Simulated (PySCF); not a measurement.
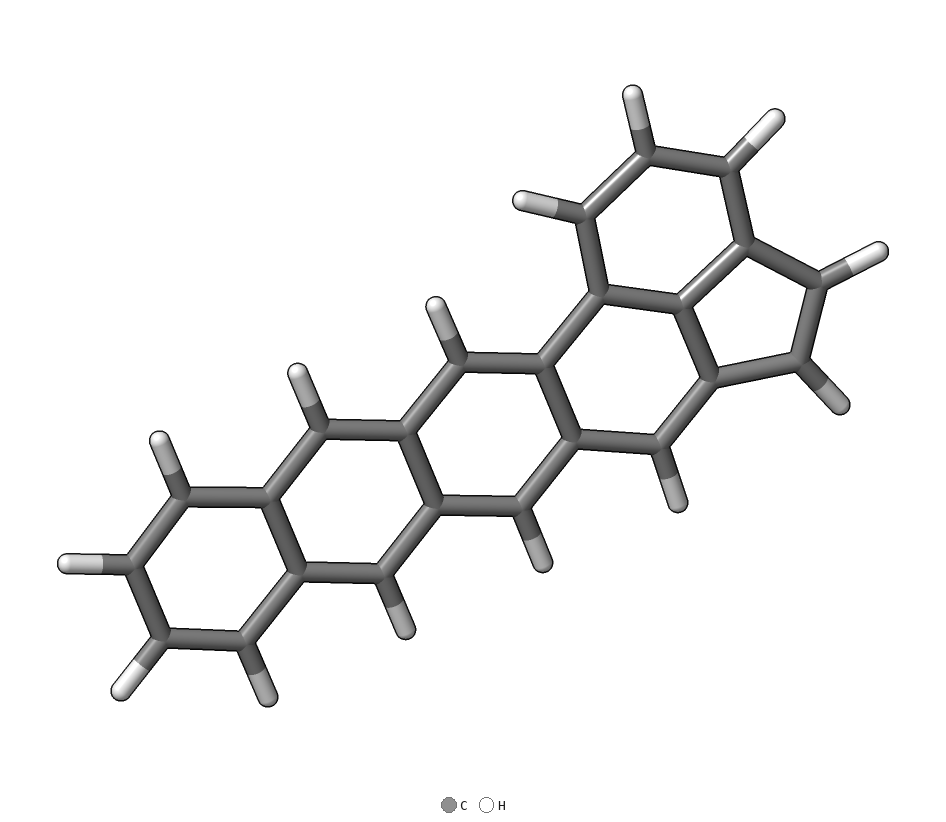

The computed structure is the end point of a GFN2-xTB optimisation. No frequency run is at hand to confirm it as a minimum. Properties computed with B3LYP/6-31G*, gas phase (PySCF 2.14.0). Excitations: vertical, Tamm–Dancoff approximation.

Estimate the brightest of the 8 lowest singlets.

3.89 eV.

Estimate the dipole moment.

0.86 D.

Give the mean static polarisability at this level.

308.1 bohr³.

Give the LUMO energy (Kohn–Sham orbital) at this level.

−2.14 eV.

Cost: the PySCF run behind this (38 atoms in its input) took 1.7 min on one thread of Arm Neoverse V1, with a peak memory of 0.7 GiB. The host was shared with other jobs, which can slow a run.
